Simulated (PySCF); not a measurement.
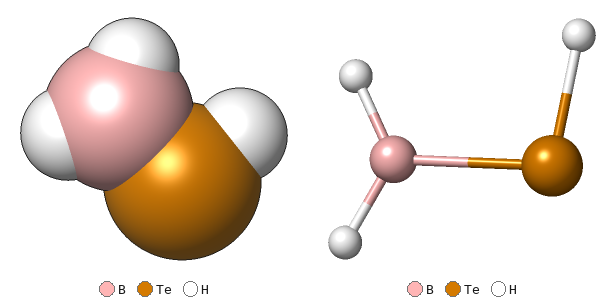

Two views of one molecule.

Computed geometry: PBE0-D4/def2-TZVP optimisation. No frequency run is at hand to confirm it as a minimum.

What does the picture show?

Formula BH₃Te. Its SMILES string is `B[TeH]`. Among its groups: B–H bond. The point group is Cs. All atoms lie on one plane. Coordination: 1 B trigonal planar; 1 Te bent.

Time and hardware: the PBE0-D4/def2-TZVP relaxation behind this (5 atoms in its input) took 21 s (wall time) on 2 threads of AMD EPYC 7B13. The host was shared with other jobs, which can slow a run.
